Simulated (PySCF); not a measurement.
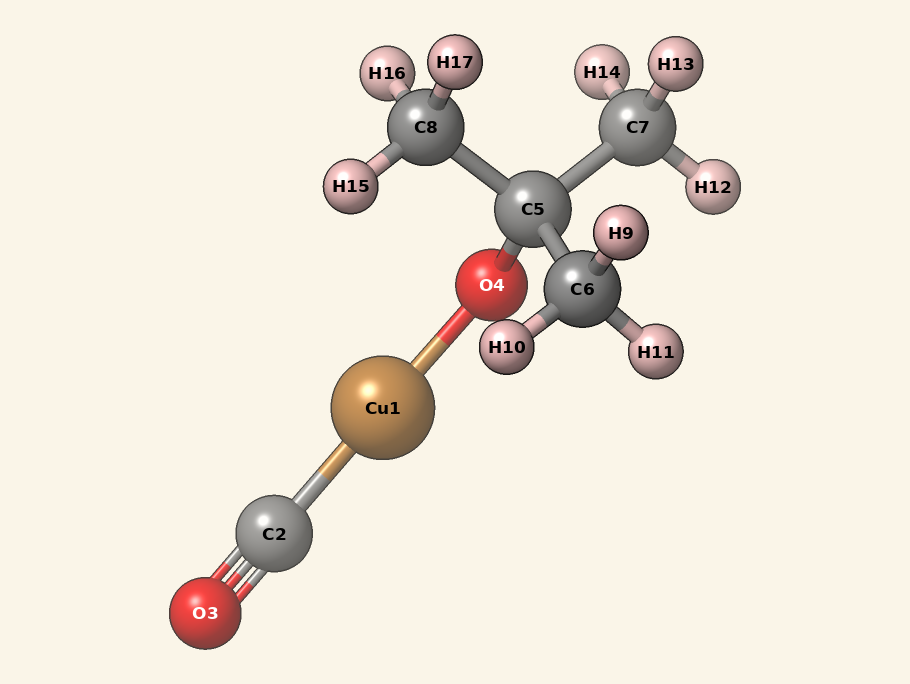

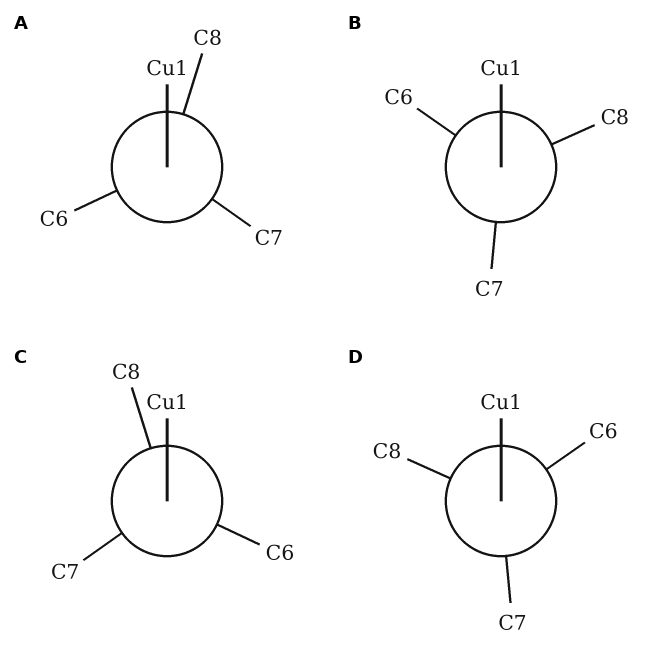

Atoms fade into the background with distance from the viewer. Bonds that would overlap in a projection are set slightly apart. The species is neutral and a spin singlet. Computed geometry: PBE0-D3(BJ)/def2-SVP optimisation. No frequency run is at hand to confirm it as a minimum.

Question: Which Newman projection shows the view along O4–C5, with O4 in front?

Answer: D. The torsion angle Cu1–O4–C5–C6 is 55°, synclinal (gauche).

Run time: the PBE0-D3(BJ)/def2-SVP geometry optimisation behind this (17 atoms in its input) took 5.8 min (wall time) on one thread of Arm Neoverse V1, with a peak memory of 0.74 GiB. The host was shared with other jobs.
